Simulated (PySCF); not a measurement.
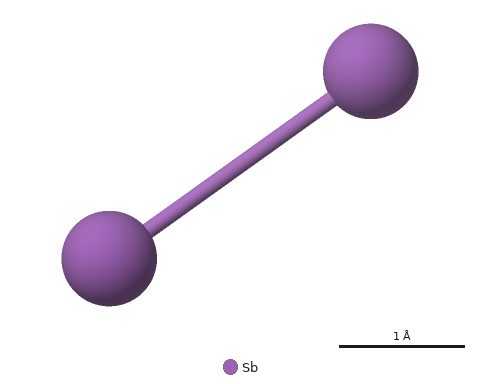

A diatomic species, drawn at its PBE0/aug-cc-pVDZ(-PP) (UKS) bond length. The species has charge −1 and is a spin doublet. Singly occupied orbitals: π↑. Program: PySCF 2.14.0; Sb aug-cc-pVDZ-PP with ECP28; scalar-relativistic core potentials.

Give the equilibrium distance, the harmonic wavenumber and the dissociation energy to ground-configuration atoms with PBE0/aug-cc-pVDZ(-PP) (UKS).

The species is Sb2(-).

| level | r_e (Å) | ω_e (cm⁻¹) | D_e (eV) |
| --- | --- | --- | --- |
| PBE0/aug-cc-pVDZ(-PP) (UKS) | 2.576 | 254 | 3.01 |
